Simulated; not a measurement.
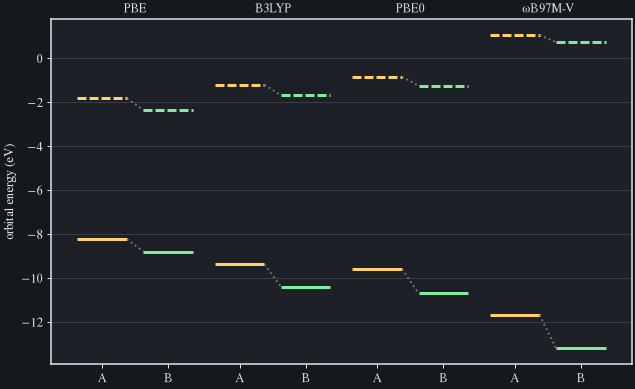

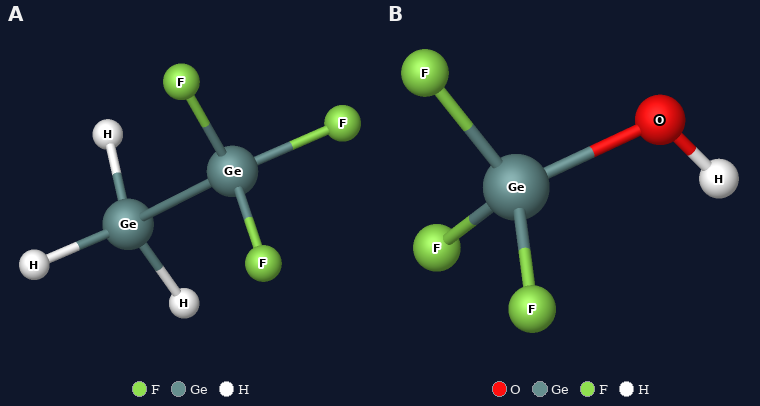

One change: A, Ge₂H₃F₃ (SMILES [F][Ge]([F])([F])[GeH3]), becomes B, GeHOF₃ (SMILES [OH][Ge]([F])([F])[F]). GeH₃ on Ge is replaced by OH. HOMO (solid) and LUMO (dashed) computed in def2-TZVPP at PBE0-D4/def2-TZVP geometries, both minima by their frequencies, gas phase. Empty levels above zero depend strongly on the basis.

**What does the change do to HOMO and LUMO?**

PBE: the HOMO falls by 0.56 eV, the LUMO falls by 0.53 eV, and the separation goes from 6.41 to 6.45 eV. B3LYP: the HOMO falls by 1.02 eV, the LUMO falls by 0.47 eV, and the separation goes from 8.18 to 8.72 eV. PBE0: the HOMO falls by 1.11 eV, the LUMO falls by 0.42 eV, and the separation goes from 8.76 to 9.45 eV. ωB97M-V: the HOMO falls by 1.52 eV, the LUMO falls by 0.33 eV, and the separation goes from 12.75 to 13.94 eV.

**Do the functionals agree on the effect?**

They agree on the direction for both levels; the HOMO shift lies between −1.52 and −0.56 eV and the LUMO shift between −0.53 and −0.33 eV, while the separations themselves differ by up to 7.5 eV between functionals.
